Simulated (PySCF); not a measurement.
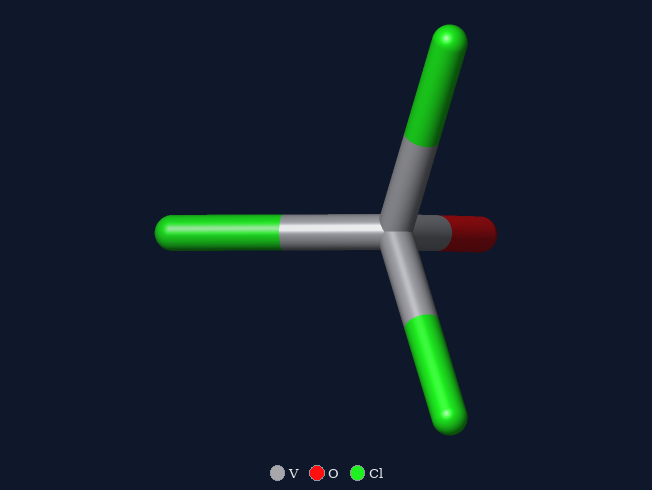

Simulated data, not a measurement (program: PySCF).

Charge 0, singlet.

> Give the formula.

VCl3O, 5 atoms: 1 vanadium, 3 chlorine and 1 oxygen.

> How many bonds of each kind are drawn?

3 Cl–V, 1 O–V. Sticks follow a distance rule.

> How many sets of symmetry-equivalent atoms are there?

3: 1 V, 1 O, 3 Cl.

The search tried a few shapes and spins; others may lie lower.

Cost: the PySCF run behind this (5 atoms in its input) needed 79 s of wall time on 2 threads of Intel Xeon Platinum 8259CL (Skylake/Cascade Lake). The host was shared, so the time is rough.
